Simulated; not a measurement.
# SnH− (singlet): trial inputs and their diagnosis at distance Sn1–H2 = 1.624 Å

2 inputs are run for SnH− (singlet) as typed; the log has to tell whether the result can be used and what must change.

The runs use an electronic-structure code, Gaussian basis; the settings change from run to run.

19 further runs of the same task are left out: 11 that didn't finish, 8 set aside as unsound or not needed. Runs told in other sessions of the task aren't counted.

### Step 1. What is computed

The geometry derives from a PBE0/def2-TZVPD stationary point (not a proven minimum). One bond is set to the value named and the two fragments are kept rigid. No spin-orbit coupling is included. Elements past krypton take def2 core potentials.

2 atoms, charge -1, spin multiplicity 1.

Atoms are counted from 1 here; the program's logs count them from 0.

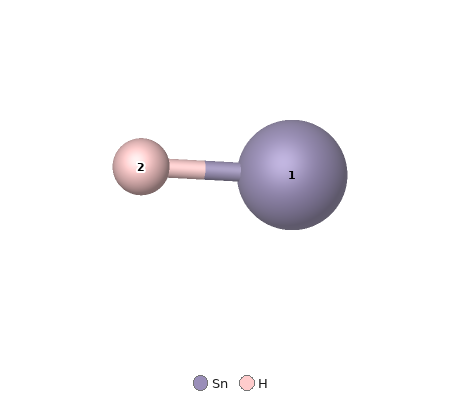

The structure; tin purple, hydrogen pink; atoms are numbered from 1 in the order of the file.

### Step 2. Try 1

in.yaml

```yaml
crystal:
  periodic: [false, false, false]
  atoms:
    - {symbol: Sn, position_ang: [0.000000, 0.000000, 0.000000]}
    - {symbol: H, position_ang: [0.000000, 0.000000, 1.624000]}
basis:
  gaussian: {orbitals: def2-SVPD}
total_charge: -1
magnetization: {spin_polarized: false}
correlation: {method: fic_mrcisd_q, electrons: outside_noble_gas}
accuracy: high
```

Command:

```sh
dft run in.yaml --threads 1 --pin off --events-out ev --progress --plain --max-ram 2393MiB
```

Standard output:

```text
Error: this correlation method needs an active space: name one as the reference
```

Run time: 0.03 s. Hardware: 1 thread of Arm Neoverse N1, shared host.

**Diagnosis.** The run was refused. This method needs an active space and has none. Fix: add an active_space block.

### Step 3. Try 2

in.yaml

```yaml
crystal:
  periodic: [false, false, false]
  atoms:
    - {symbol: Sn, position_ang: [0.000000, 0.000000, 0.000000]}
    - {symbol: H, position_ang: [0.000000, 0.000000, 1.624000]}
basis:
  gaussian: {orbitals: def2-SVPD}
total_charge: -1
correlation: {method: fic_mrcisd_q, electrons: outside_noble_gas, active_space: {window: {electrons: 2, orbitals: 2}, states: [{multiplicity: 1, weights: [1, 1]}], root: 2}}
```

Same command.

Standard output:

```text
Error: the active space averages no state 2, counted from zero
```

It took 0.03 s on 1 thread of Arm Neoverse N1, shared host.

Diagnosis: The run was refused. The root asked for lies beyond the states averaged. To mend it, average more states or name a lower root.

### Step 4. How the runs ended

| try | level | ended | cause | time |
| --- | --- | --- | --- | --- |
| 1 | 'fic_mrcisd_q'/def2-SVPD | refused | this method needs an active space and has none | 0.03 s |
| 2 | MRCISD+Q(2,2)/def2-SVPD | refused | the root asked for lies beyond the states averaged | 0.03 s |

2 refused.
